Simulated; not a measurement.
```xyz
14

C     0.4379    1.5871   -1.0463
C    -0.6983    0.5969   -1.2145
O    -1.4836    0.4880   -0.0633
In   -0.9643   -0.6385    1.5058
C     0.8256   -1.7719    1.1952
H     0.0480    2.5625   -0.7466
H     0.9997    1.7079   -1.9772
H     1.1372    1.2484   -0.2741
H    -1.3463    0.9293   -2.0376
H    -0.2821   -0.3755   -1.5279
H    -2.1076   -0.4478    2.7599
H     1.0224   -1.8668    0.1270
H     0.7436   -2.7641    1.6395
H     1.6678   -1.2555    1.6601
```

Geometry: PBE0-D4/def2-TZVP; core potentials replace the inner electrons of In.

All numbers below come from RKS PBE0-D4/def2-TZVPP.

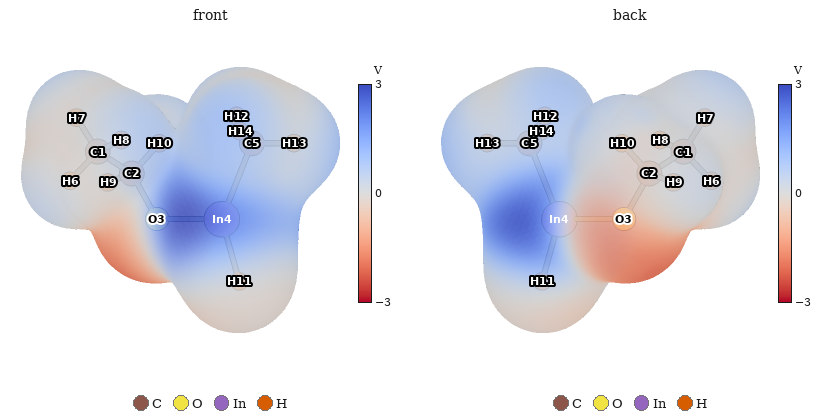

C₃H₉InO (SMILES CC[O][InH][CH3]). The molecular electrostatic potential painted on the density surface at 0.002 e/bohr³, seen from the front and from behind; the colour scale runs from red (negative) to blue (positive).

Question: Where is the surface potential most negative and most positive?

Answer: The most negative region (about −1.9 V, or −44 kcal/mol for a unit charge) lies over O3, the most positive (about +2.7 V, or +62 kcal/mol for a unit charge) over In4. O3 is a likely acceptor of a hydrogen bond.

The PBE0-D4/def2-TZVPP single point behind this (14 atoms in its input) took 1.8 s of wall time on one NVIDIA H100 GPU, with 2 threads of AMD EPYC 7R13. The command was `dft run in.yaml --threads 2 --pin off --events-out ev --progress --plain --max-ram 22528MiB --backend cuda --devices 0, --max-vram 18GiB`. The host and GPU were shared, so the time is rough. The program was a development build.
